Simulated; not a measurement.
# O started in the second kind of void in spinel ZnAl2O4, 57 atoms, charge 0, part 2 of 2

unnamed code, PAW. The steps go on from the part before.

## (3) HSE06 single point

File in.yaml:

```yaml
crystal:
  lattice:
    - [8.090807, 0.000000, 0.000000]
    - [0.000000, 8.090807, 0.000000]
    - [0.000000, 0.000000, 8.090807]
  atoms:
    - { symbol: Zn, position: [0.872550, 0.375023, 0.374215] }
    - { symbol: Zn, position: [0.345961, 0.894080, 0.342516] }
    - { symbol: Zn, position: [0.377776, 0.375065, 0.868958] }
    - { symbol: Zn, position: [0.121417, 0.124077, 0.117795] }
    - { symbol: Zn, position: [0.879445, 0.879359, 0.875840] }
    - { symbol: Zn, position: [0.625510, 0.621955, 0.131668] }
    - { symbol: Zn, position: [0.626672, 0.119374, 0.623131] }
    - { symbol: Zn, position: [0.134863, 0.621800, 0.621956] }
    - { symbol: Al, position: [0.501189, 0.000904, 0.001340] }
    - { symbol: Al, position: [0.749319, 0.249775, 0.996921] }
    - { symbol: Al, position: [0.753934, 0.000219, 0.250228] }
    - { symbol: Al, position: [0.997651, 0.498406, 0.994154] }
    - { symbol: Al, position: [0.247562, 0.745843, 0.994531] }
    - { symbol: Al, position: [0.004917, 0.001049, 0.497567] }
    - { symbol: Al, position: [0.496168, 0.486081, 0.492317] }
    - { symbol: Al, position: [0.247912, 0.246119, 0.496179] }
    - { symbol: Al, position: [0.246634, 0.492182, 0.243097] }
    - { symbol: Al, position: [0.499644, 0.245957, 0.244251] }
    - { symbol: Al, position: [0.766480, 0.754123, 0.505141] }
    - { symbol: Al, position: [0.253787, 0.000203, 0.750324] }
    - { symbol: Al, position: [0.750585, 0.500227, 0.747122] }
    - { symbol: Al, position: [0.998106, 0.745881, 0.244025] }
    - { symbol: Al, position: [0.000467, 0.249786, 0.745795] }
    - { symbol: Al, position: [0.508467, 0.753916, 0.762976] }
    - { symbol: O, position: [0.516469, 0.014014, 0.233516] }
    - { symbol: O, position: [0.736756, 0.234998, 0.233898] }
    - { symbol: O, position: [0.514467, 0.235591, 0.009818] }
    - { symbol: O, position: [0.738213, 0.013966, 0.014354] }
    - { symbol: O, position: [0.010506, 0.509341, 0.230639] }
    - { symbol: O, position: [0.227332, 0.728861, 0.223815] }
    - { symbol: O, position: [0.011488, 0.732276, 0.007910] }
    - { symbol: O, position: [0.234152, 0.509335, 0.006919] }
    - { symbol: O, position: [0.017938, 0.014007, 0.734657] }
    - { symbol: O, position: [0.237506, 0.234993, 0.733223] }
    - { symbol: O, position: [0.013516, 0.235745, 0.510977] }
    - { symbol: O, position: [0.237132, 0.014027, 0.512947] }
    - { symbol: O, position: [0.262647, 0.255280, 0.259230] }
    - { symbol: O, position: [0.482317, 0.472578, 0.252886] }
    - { symbol: O, position: [0.486484, 0.256692, 0.482820] }
    - { symbol: O, position: [0.256836, 0.472922, 0.478898] }
    - { symbol: O, position: [0.512621, 0.520930, 0.726665] }
    - { symbol: O, position: [0.746528, 0.733252, 0.743099] }
    - { symbol: O, position: [0.547012, 0.807295, 0.543631] }
    - { symbol: O, position: [0.730483, 0.520892, 0.509208] }
    - { symbol: O, position: [0.765273, 0.764259, 0.266777] }
    - { symbol: O, position: [0.989995, 0.982566, 0.259896] }
    - { symbol: O, position: [0.994667, 0.762330, 0.483794] }
    - { symbol: O, position: [0.777604, 0.992596, 0.485209] }
    - { symbol: O, position: [0.763059, 0.264806, 0.759564] }
    - { symbol: O, position: [0.986717, 0.484812, 0.757999] }
    - { symbol: O, position: [0.984434, 0.262855, 0.980890] }
    - { symbol: O, position: [0.761447, 0.484800, 0.983259] }
    - { symbol: O, position: [0.270265, 0.764163, 0.761513] }
    - { symbol: O, position: [0.488813, 0.992357, 0.773961] }
    - { symbol: O, position: [0.487289, 0.762242, 0.991149] }
    - { symbol: O, position: [0.263460, 0.982506, 0.986354] }
    - { symbol: O, position: [0.449508, 0.701426, 0.442769] }
  symmetry: { detect: false }
kpoints:
  mp_grid: { grid: [1, 1, 1], shift: [0.25, 0.25, 0.25] }
hamiltonian:
  xc: hse06
scf:
  occupations: { method: fermi_dirac, width: 0.01 }
output:
  forces: true
  eigenvalues: true
  populations: true
  eigenstates: { kpoints: [[0.25, 0.25, 0.25]], e_range: [-6.0, 6.0], localisation: true }
```

Run with:

```bash
$ dft run in.yaml --threads 8 --pin off --max-ram 13300MiB --runs-dir r --events-out ev --progress --plain
```

Output:

```text
Pseudopotentials: kind: paw
Functional definition: HSE06
  parameter a = 0.25
  parameter omega = 0.11/bohr
  exchange = pbe_x - a*pbe_x_sr(omega) + a*exact_x_sr(omega)
  correlation = pbe_c
Crystal: 57 atoms, lattice volume = 529.634 Å³
Basis set: ecut = 420 eV, 10395 PW (Γ), exchange–correlation on 120×120×120 points (8 copies of the dense FFT grid, shifted against one another)
Bands: 228, of which v1, the nominal top of the filled ones, is band 171 counted from 1 (170 counted from 0)
Symmetry: 1 space group operations
k-points: 1
Non-local potential: Zn, projectors of the file, l = 0: 2, l = 1: 2, l = 2: 3, l = 3: 1
Non-local potential: Al, projectors of the file, l = 0: 2, l = 1: 2, l = 2: 1
Non-local potential: O, projectors of the file, l = 0: 2, l = 1: 2, l = 2: 1
PAW form: soft (Blöchl's): semilocal exchange-correlation on the pseudo side does not see the compensation charge
PAW frozen core: Zn, regenerated for the run's functional, and the local potential with it (the file was generated under x = pbe(κ = 0.804, μ = 0.2195149727645171), c = pbe(β = 0.06672455060314922))
PAW frozen core: Al, regenerated for the run's functional, and the local potential with it (the file was generated under x = pbe(κ = 0.804, μ = 0.2195149727645171), c = pbe(β = 0.06672455060314922))
PAW frozen core: O, regenerated for the run's functional, and the local potential with it (the file was generated under x = pbe(κ = 0.804, μ = 0.2195149727645171), c = pbe(β = 0.06672455060314922))
PAW one-centre angular grid: Zn, 590 points (default); XC on 64 Gauss nodes
PAW one-centre angular grid: Al, 110 points (default); XC on 64 Gauss nodes
PAW one-centre angular grid: O, 110 points (default); XC on 96 Gauss nodes
Initial density: superposition of atomic densities (neutral atoms: chi_scale 0, normalization atom), corrected by the library's trained network
Initial wavefunctions: pseudopotential atomic-orbital guess
Functional: x = pbe(κ = 0.804, μ = 0.2195149727645171), c = pbe(β = 0.06672455060314922), warm-up for x = pbe(κ = 0.804, μ = 0.2195149727645171) + 0.25 (exact − pbe) at short range (hse, ω = 0.20786987370883472 Å⁻¹), c = pbe(β = 0.06672455060314922); HSE06 as pw.x's `hse` composes it (authors' and Libxc's form: `xc: wpbeh`)
SCF iter   1: F=—  HF=-53938.362014 eV  |F-HF|=—  |Δ(HF+E_count)|=         —  Δρ=2.70e-3  dr2=3.04e-2  ethr=1.77e-3  ⟨swp⟩=12.0  Hψ=1267  notcnv=0
preconditioner: auto → none  [insulator: Δε(μ)=4.441 eV  Ē_g=15.949 eV  σ=0.010 eV  W_gap=1.00  n_scr=146 (ndim 8)  ℏωp=29.8 eV  f_vac=0.000  D(μ)=0.00/eV (n_scr^D=0)]
SCF iter   2: F=—  HF=-53938.365571 eV  |F-HF|=—  |Δ(HF+E_count)|=   3.56e-3  Δρ=1.18e-3  dr2=4.00e-3  ethr=8.88e-6  ⟨swp⟩=8.0  Hψ=768  notcnv=0
SCF iter   3: F=-53938.366173 eV  HF=-53938.366211 eV  |F-HF|=3.89e-5  |Δ(HF+E_count)|=   6.40e-4  Δρ=5.21e-4  dr2=6.96e-4  ethr=1.17e-6  ⟨swp⟩=5.0  Hψ=605  notcnv=0
SCF 1 stopped early in 3 iterations: F = -53938.366173 eV  dr2 = 6.96e-4
Initial density: handed on by an earlier stage of this run
Initial wavefunctions: those handed on with the density
Functional: x = pbe(κ = 0.804, μ = 0.2195149727645171) + 0.25 (exact − pbe) at short range (hse, ω = 0.20786987370883472 Å⁻¹), c = pbe(β = 0.06672455060314922); HSE06 as pw.x's `hse` composes it (authors' and Libxc's form: `xc: wpbeh`)
Exchange kernel: α = 0.2500, screened, ω = 0.2079 Å⁻¹, Wigner–Seitz truncation, v(0) = 785.7326 eV·Å³, q-mesh 1×1×1, nearest image of the exchange supercell L = 8.09 Å, pair-density grid 40×40×40, without the augmentation charges, whose exchange is taken in its separable form (sized by the pseudopotential files, 54×54×54 at the most)
Frozen-core exchange: fock
SCF iter   1: F=—  HF=-53943.458455 eV  |F-HF|=—  |Δ(HF+E_count)|=         —  Δρ=1.68e-2  dr2=7.78e-1  ethr=2.03e-6  ⟨swp⟩=11.0  Hψ=1216  notcnv=0
preconditioner: auto → none  [insulator: Δε(μ)=6.426 eV  Ē_g=18.728 eV  σ=0.010 eV  W_gap=1.00  n_scr=146 (ndim 8)  ℏωp=29.8 eV  f_vac=0.000  D(μ)=0.00/eV (n_scr^D=0)]
SCF iter   2: F=—  HF=-53943.209757 eV  |F-HF|=—  |Δ(HF+E_count)|=   2.49e-1  Δρ=4.04e-3  dr2=6.18e-2  ethr=2.03e-6  ⟨swp⟩=5.0  Hψ=896  notcnv=0
SCF iter   3: F=—  HF=-53943.322905 eV  |F-HF|=—  |Δ(HF+E_count)|=   1.13e-1  Δρ=4.20e-3  dr2=4.28e-2  ethr=2.03e-6  ⟨swp⟩=5.0  Hψ=889  notcnv=0
SCF iter   4: F=—  HF=-53943.313484 eV  |F-HF|=—  |Δ(HF+E_count)|=   9.42e-3  Δρ=1.55e-3  dr2=7.46e-3  ethr=2.03e-6  ⟨swp⟩=4.0  Hψ=554  notcnv=0
iter 5 solved again at ethr=5.22e-8 eV; its pass at ethr=1.47e-6 eV (dr2=1.78e-4 eV) is discarded
SCF iter   5: F=—  HF=-53943.312519 eV  |F-HF|=—  |Δ(HF+E_count)|=   9.65e-4  Δρ=2.07e-4  dr2=6.49e-4  ethr=5.22e-8  ⟨swp⟩=4.0  Hψ=1048  notcnv=0
SCF iter   6: F=—  HF=-53943.318494 eV  |F-HF|=—  |Δ(HF+E_count)|=   5.97e-3  Δρ=5.31e-4  dr2=7.72e-4  ethr=5.22e-8  ⟨swp⟩=5.0  Hψ=830  notcnv=0
SCF iter   7: F=-53943.318050 eV  HF=-53943.318058 eV  |F-HF|=8.32e-6  |Δ(HF+E_count)|=   4.35e-4  Δρ=5.10e-5  dr2=1.16e-5  ethr=5.22e-8  ⟨swp⟩=4.0  Hψ=655  notcnv=0
SCF 2 stopped early in 7 iterations: F = -53943.318050 eV  dr2 = 1.16e-5
  Residual-converged pass: ⟨swp⟩=4.0  Hψ=571  notcnv=0  max |occ|·‖R‖ = 5.4e-6 eV (tolerance 6.7e-6 eV)  dr2=1.16e-5  dr2_onsite=1.70e-6  max |Δocc| = 0.0e0
hybrid outer 1: dexx = +1.572e-1 eV, tail = 3.42e-4 eV
SCF iter   1: F=—  HF=-53943.313132 eV  |F-HF|=—  |Δ(HF+E_count)|=         —  Δρ=5.39e-5  dr2=1.72e-5  ethr=5.00e-7  ⟨swp⟩=7.0  Hψ=574  notcnv=0
preconditioner: auto → none  [insulator: Δε(μ)=6.477 eV  Ē_g=18.616 eV  σ=0.010 eV  W_gap=1.00  n_scr=146 (ndim 8)  ℏωp=29.8 eV  f_vac=0.000  D(μ)=0.00/eV (n_scr^D=0)]
SCF iter   2: F=—  HF=-53943.313136 eV  |F-HF|=—  |Δ(HF+E_count)|=   3.95e-6  Δρ=2.41e-5  dr2=2.37e-6  ethr=4.38e-9  ⟨swp⟩=4.0  Hψ=647  notcnv=0
SCF iter   3: F=—  HF=-53943.313141 eV  |F-HF|=—  |Δ(HF+E_count)|=   4.96e-6  Δρ=1.24e-5  dr2=3.99e-7  ethr=5.32e-10  ⟨swp⟩=6.0  Hψ=620  notcnv=0
SCF iter   4: F=—  HF=-53943.313140 eV  |F-HF|=—  |Δ(HF+E_count)|=   7.86e-9  Δρ=5.00e-6  dr2=7.87e-8  ethr=1.06e-10  ⟨swp⟩=3.0  Hψ=452  notcnv=0
SCF iter   5: F=—  HF=-53943.313141 eV  |F-HF|=—  |Δ(HF+E_count)|=   2.06e-7  Δρ=4.43e-6  dr2=8.66e-8  ethr=1.27e-11  ⟨swp⟩=8.0  Hψ=692  notcnv=0
SCF iter   6: F=-53943.313141 eV  HF=-53943.313141 eV  |F-HF|=6.48e-9  |Δ(HF+E_count)|=   1.90e-8  Δρ=1.19e-6  dr2=6.88e-9  ethr=1.27e-11  ⟨swp⟩=4.0  Hψ=481  notcnv=0
SCF 3 converged in 6 iterations: F = -53943.313141 eV  dr2 = 6.88e-9
  Residual-converged pass: ⟨swp⟩=3.0  Hψ=405  notcnv=0  max |occ|·‖R‖ = 2.4e-6 eV (tolerance 2.4e-6 eV)  dr2=6.99e-9  dr2_onsite=1.28e-9  max |Δocc| = 0.0e0
hybrid outer 2: dexx = +5.511e-6 eV, tail = 6.74e-8 eV, Δε = 1.66e-3 eV (about 2.95e-5 eV left of the loop's levels), ΔF = 9.07e-3 eV/Å (tail 1.17e-3)
SCF iter   1: F=—  HF=-53943.313140 eV  |F-HF|=—  |Δ(HF+E_count)|=         —  Δρ=1.65e-6  dr2=9.09e-9  ethr=9.85e-11  ⟨swp⟩=12.0  Hψ=676  notcnv=0
preconditioner: auto → none  [insulator: Δε(μ)=6.476 eV  Ē_g=18.616 eV  σ=0.010 eV  W_gap=1.00  n_scr=146 (ndim 8)  ℏωp=29.8 eV  f_vac=0.000  D(μ)=0.00/eV (n_scr^D=0)]
SCF iter   2: F=-53943.313140 eV  HF=-53943.313140 eV  |F-HF|=1.11e-9  |Δ(HF+E_count)|=   2.38e-9  Δρ=6.87e-7  dr2=1.86e-9  ethr=2.60e-12  ⟨swp⟩=4.0  Hψ=542  notcnv=0
SCF 4 converged in 2 iterations: F = -53943.313140 eV  dr2 = 1.86e-9
  Residual-converged pass: ⟨swp⟩=2.0  Hψ=399  notcnv=0  max |occ|·‖R‖ = 8.8e-7 eV (tolerance 2.6e-6 eV)  dr2=1.89e-9  dr2_onsite=1.06e-10  max |Δocc| = 0.0e0
[... from here the SCF cycle lines were not kept, up to the last twenty ...]
hybrid outer 3: dexx = +1.760e-9 eV, tail = 3.93e-9 eV, Δε = 4.80e-5 eV (about 1.47e-5 eV left of the loop's levels), ΔF = 1.29e-4 eV/Å (tail 2.05e-4)
NSCF: frozen V_eff on 1 k-points
hybrid SCF converged: 3 outer / 15 inner (+3 warm-up), last move |dexx| = 1.76e-9 eV, tail = 3.93e-9 eV
Stability not checked: this state was not tested for a lower state beside it, because the functional holds exact exchange (a hybrid, or Hartree-Fock), whose exchange loop this test does not read (fock_operator; see scf.lower_state_search)
Free energy (F): -53943.313140 eV
Harris-Foulkes:  -53943.313140 eV  (|F-HF|=1.11e-9)
Internal energy: -53943.313140 eV  (E = F + TS)
E sigma→0 (E₀):  -53943.313140 eV
Fermi energy:    10.031981 eV
--- Per-component energies (eV) ---
  E_band       = -46.301877
  E_kinetic    = 7406.201433
  E_local      = -25010.449966  (includes V_loc(G=0)·N_el)
  E_nonlocal   = 6683.818853
  E_hartree    = 10093.160820
  E_xc         = -3376.923110
  E_vxc        = -3231.747643  (∫ρ·V_xc dr)
  E_exx        = -1057.289822  (= α·E_x^exact, valence–valence)
  E_paw        = -27183.888412  (= ΣΔE_a)
  E_vpaw       = -3965.946164  (= ΣTr[D̂ρ^β])
  E_aug_tail   = 0.079206  (compensation charges beyond the density's cutoff)
  E_ewald      = -21501.550133
  E_core_change = 3.527989  (= ΣΔE_core)
  E_smearing   = -0.000000  (= −TS)
  E_closure    = 0.000001  (closes the sum)
  Σ components = -53943.313140   (vs F -53943.313140, Δ=7.28e-12)
--- Forces (eV/Å), atoms counted from 1 ---
  atom   1  Zn     0.00684825    -0.00387953     0.01508028
  atom   2  Zn     0.05782138    -0.02272692     0.05276288
  atom   3  Zn     0.01736924    -0.00498749     0.01202714
  atom   4  Zn    -0.02098936     0.03060204    -0.02035797
  atom   5  Zn    -0.00874618    -0.01214582    -0.00439060
  atom   6  Zn    -0.01746677     0.00812698    -0.00183134
  atom   7  Zn    -0.01880445    -0.02931763    -0.01720070
  atom   8  Zn     0.00062403     0.01142775    -0.01349860
  atom   9  Al     0.02708653     0.01676553    -0.04899550
  atom  10  Al    -0.01113631    -0.00429782     0.00711851
  atom  11  Al    -0.01002220     0.00252572     0.00474602
  atom  12  Al     0.00295448    -0.00161885     0.00371847
  atom  13  Al     0.00638094    -0.00784964     0.02277782
  atom  14  Al    -0.04284079     0.01229322     0.03013811
  atom  15  Al    -0.05640261     0.02427228    -0.06022903
  atom  16  Al    -0.00789217     0.02705056     0.01282184
  atom  17  Al     0.01465019     0.01155104     0.00964868
  atom  18  Al     0.01503433     0.02878007    -0.01225040
  atom  19  Al    -0.01773689     0.05569271    -0.03184604
  atom  20  Al     0.00979720    -0.00055575    -0.00624742
  atom  21  Al     0.01591795     0.02752323     0.01098238
  atom  22  Al     0.01965977    -0.00736286     0.00890198
  atom  23  Al     0.00508528    -0.00391981    -0.00636137
  atom  24  Al    -0.02458636     0.05873711    -0.01892845
  atom  25  O      0.09328283     0.15246314    -0.16512806
  atom  26  O     -0.09948309    -0.11331914    -0.11698149
  atom  27  O      0.12389441    -0.13917733     0.13855291
  atom  28  O     -0.11105884     0.12303651     0.12273840
  atom  29  O      0.11277351     0.11576870    -0.13415920
  atom  30  O     -0.14962923    -0.08553760    -0.14667495
  atom  31  O      0.12342900    -0.13090567     0.12483491
  atom  32  O     -0.13544806     0.11648263     0.11264512
  atom  33  O      0.12034494     0.12446718    -0.11564046
  atom  34  O     -0.11840773    -0.11165375    -0.10331058
  atom  35  O      0.13821179    -0.14052822     0.12300882
  atom  36  O     -0.16752536     0.15266204     0.09349649
  atom  37  O      0.09807950     0.08585346     0.09941388
  atom  38  O     -0.10871822    -0.19197515     0.11539530
  atom  39  O     -0.11536950     0.19710543    -0.10936060
  atom  40  O      0.11446971    -0.18797595    -0.10775535
  atom  41  O      0.10430353     0.11145479    -0.11375785
  atom  42  O     -0.10310866    -0.13899523    -0.10432387
  atom  43  O     -0.34736718    -0.58554717    -0.37003530
  atom  44  O     -0.11155531     0.11111669     0.10465382
  atom  45  O      0.16937837     0.11437901     0.10048666
  atom  46  O     -0.08858080    -0.10541788     0.10110070
  atom  47  O     -0.17604993     0.11555283    -0.10324126
  atom  48  O      0.19894985    -0.11677456    -0.12601554
  atom  49  O      0.11493908     0.13949149     0.11186014
  atom  50  O     -0.12311355    -0.13246244     0.13378269
  atom  51  O     -0.12460626     0.13425068    -0.12529306
  atom  52  O      0.13580700    -0.12847171    -0.12634209
  atom  53  O      0.10007209     0.11238172     0.16955942
  atom  54  O     -0.12780107    -0.11108744     0.20030397
  atom  55  O     -0.10726983     0.11164999    -0.17985454
  atom  56  O      0.09978691    -0.10723841    -0.09055325
  atom  57  O      0.50502286     0.29248775     0.53795833
  max |Σ_I F_I| component: 2.58e-4 eV/Å
--- Band table (eV) ---
  k-point 0: bands = ["-16.9051", "-14.0724", "-13.7504", "-13.7305", "-13.5440", "-13.2137", "-13.2014", "-13.0898", "-12.8398", "-12.4340", "-12.4227", "-12.3728", "-12.2506", "-12.2059", "-12.1445", "-12.1410", "-12.0869", "-12.0655", "-12.0311", "-12.0290", "-11.9386", "-11.9161", "-11.9049", "-11.8485", "-11.7958", "-11.7744", "-11.7485", "-11.7479", "-11.7318", "-11.7001", "-11.6781", "-11.6737", "-9.4069", "-1.0174", "-0.4930", "-0.3416", "-0.2899", "-0.2110", "-0.2075", "-0.1439", "-0.1066", "-0.1012", "-0.0629", "0.0134", "0.0888", "0.1408", "0.1445", "0.2056", "0.2348", "0.3082", "0.3222", "0.3705", "0.4534", "0.4684", "0.4899", "0.6341", "0.6640", "0.6844", "0.6909", "0.7624", "0.7913", "0.8060", "0.8696", "0.8990", "0.9081", "0.9157", "0.9413", "0.9458", "0.9721", "1.0106", "1.0564", "1.0738", "1.1071", "1.1339", "1.1421", "1.2018", "1.2387", "1.2689", "1.2898", "1.3248", "1.3864", "1.4318", "1.4638", "1.5059", "1.5149", "1.6058", "1.6649", "1.6951", "1.7161", "1.7781", "1.8916", "1.9096", "2.0450", "2.0944", "2.1713", "2.2097", "2.2868", "2.3289", "2.3869", "2.5339", "2.5810", "2.6452", "2.6497", "2.8072", "2.8438", "2.8935", "2.9563", "2.9997", "3.0230", "3.1275", "3.2458", "3.3537", "3.4327", "3.4582", "3.5105", "3.5265", "3.5500", "3.6302", "3.6546", "3.7788", "3.9303", "3.9336", "4.0222", "4.0314", "4.1339", "4.1619", "4.2631", "4.3013", "4.3125", "4.3933", "4.4201", "4.5277", "4.5440", "4.6989", "4.7193", "4.7270", "4.7742", "4.7761", "4.8180", "4.8747", "4.8990", "4.9190", "4.9869", "5.0168", "5.0763", "5.0865", "5.1191", "5.1214", "5.1388", "5.1902", "5.1986", "5.2136", "5.3327", "5.3662", "5.3874", "5.4364", "5.5724", "5.6117", "5.6937", "5.7129", "5.7402", "5.7514", "5.7743", "5.8326", "5.9310", "5.9358", "6.0160", "6.1628", "6.2532", "6.7238", "6.7937", "13.2702", "14.6583", "14.7131", "14.7570", "15.0368", "15.3694", "15.5592", "15.6320", "15.7931", "16.4881", "16.6492", "16.6525", "16.7237", "16.8165", "17.0055", "17.2662", "17.2954", "17.4819", "17.5105", "17.6816", "17.8299", "17.9775", "18.0905", "18.1888", "18.5899", "18.7035", "18.7953", "18.8008", "18.9436", "18.9498", "19.0266", "19.2821", "19.3508", "19.4450", "19.5204", "19.6002", "19.7122", "19.7360", "19.8635", "19.9296", "19.9833", "20.0576", "20.2156", "20.2530", "20.3469", "20.4486", "20.5570", "20.5643", "20.7138", "20.7725", "20.8296", "20.8537", "20.9010", "20.9704", "20.9851", "21.0785", "21.1466"]
--- Löwdin populations: 57 sites ---
  site symbol       q [e]
     0     Zn     10.4440
     1     Zn     10.4189
     2     Zn     10.4440
     3     Zn     10.4464
     4     Zn     10.4408
     5     Zn     10.4413
     6     Zn     10.4391
     7     Zn     10.4415
     8     Al      1.7442
     9     Al      1.7395
    10     Al      1.7299
    11     Al      1.7401
    12     Al      1.7427
    13     Al      1.7443
    14     Al      1.7390
    15     Al      1.7394
    16     Al      1.7289
    17     Al      1.7393
    18     Al      1.7225
    19     Al      1.7300
    20     Al      1.7373
    21     Al      1.7427
    22     Al      1.7395
    23     Al      1.7233
    24      O      6.9315
    25      O      6.9367
    26      O      6.9359
    27      O      6.9354
    28      O      6.9355
    29      O      6.9348
    30      O      6.9397
    31      O      6.9355
    32      O      6.9354
    33      O      6.9368
    34      O      6.9359
    35      O      6.9314
    36      O      6.9410
    37      O      6.9350
    38      O      6.9343
    39      O      6.9350
    40      O      6.9200
    41      O      6.9399
    42      O      6.4695
    43      O      6.9202
    44      O      6.9302
    45      O      6.9397
    46      O      6.9343
    47      O      6.9347
    48      O      6.9347
    49      O      6.9325
    50      O      6.9349
    51      O      6.9323
    52      O      6.9304
    53      O      6.9346
    54      O      6.9342
    55      O      6.9396
    56      O      6.5403
  spilling = 0.007980 (of n_electrons = 342.000000)
```

Wall time 72 s (8 threads of Intel Xeon Platinum 8488C, shared host); peak memory 2.6 GiB.

Spacing of the frontier levels at the single k point (¼, ¼, ¼): 6.48 eV (6.794 to 13.270 eV).

The states next to the gap (eigenstates.tsv), from the top filled level:

| level (eV) | spin | filling | atoms sharing it | main element | its share | largest atom |
| --- | --- | --- | --- | --- | --- | --- |
| -0.54 | both | 2.00 | 36.5 | O | 0.84 | – |
| -0.07 | both | 2.00 | 6.4 | O | 0.87 | O43 (0.27) |
| 0.00 | both | 2.00 | 3.9 | O | 0.93 | O57 (0.45) |
| 6.48 | both | 0.00 | 46.7 | O | 0.59 | – |

The largest force by HSE06 is 0.79 eV/Å, on O57: the geometry is not this level's minimum.

## (4) Summary of results

The summary covers parts 1 to 2.

| level | time | top filled to lowest empty (eV) |
| --- | --- | --- |
| PBEsol, relaxation | 39 s (8 CPU threads) | 4.35 |
| HSE06 | 72 s (8 CPU threads) | 6.48 |

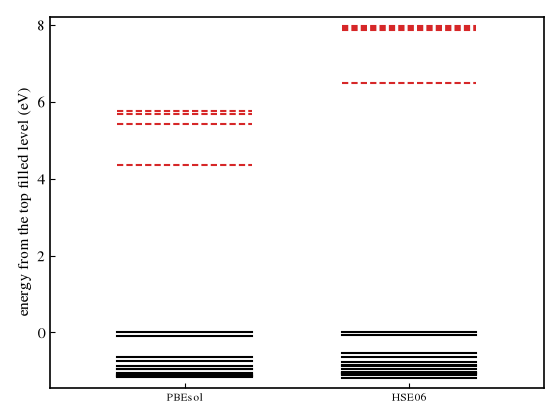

Levels near the gap by PBEsol, HSE06: filled black, empty red and dashed.

```
     quantity                              value
   relaxation  12 recorded steps, 5.18 eV gained
largest shift                       1.31 Å (O57)
```

The relaxation lowers the energy by 5.18 eV; the largest shift is 1.31 Å (O57). At the same k points, PBEsol gives a spacing 2.13 eV smaller than the 6.48 eV of HSE06. In a defect cell this spacing can involve defect levels, so it need not be the gap.
